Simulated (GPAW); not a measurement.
# Eigenchannels: B chain with one atom pushed 0.3 Å aside at constant bond length

The transmission of a B chain with one atom pushed 0.3 Å aside at constant bond length is taken apart here into eigenchannels, independent ways through the junction (PBE in GPAW, DZP basis). They are numbered by size at each energy, so that one number can stand for different waves at different energies. The atoms stand where they were built, without relaxation. Both spins are treated alike.

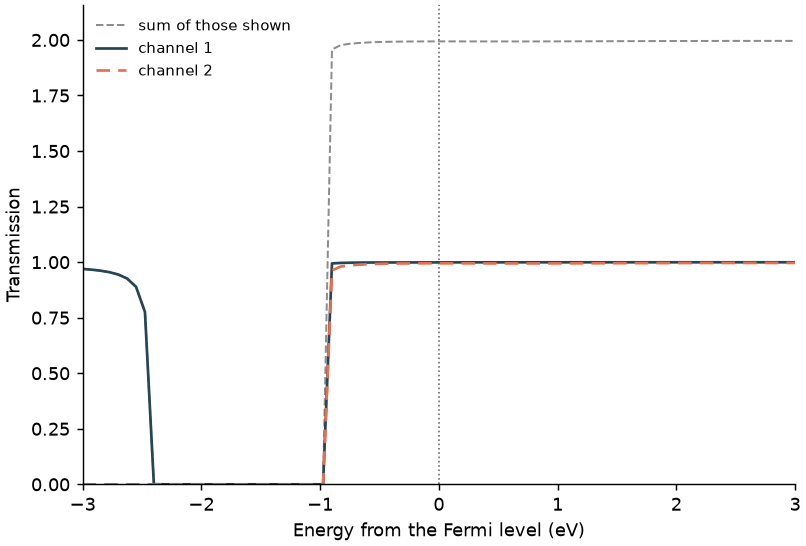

At the Fermi level channel 1, channel 2 and channel 3 pass 1.00, 0.99 and 0.00 of an electron wave for each spin. In this window channel 2 passes more than a tenth only from −0.90 eV on. The leads are straight, evenly spaced chains, which a free chain of such atoms needn't be.

Values given without a source come from calculations.

Run time: 26 s on 1 thread of Arm Neoverse V2, shared host (GPAW, transmission, PBE, LCAO, B, 13 atoms, k-mesh 1×1×4, basis dzp, transverse mesh 1×1).
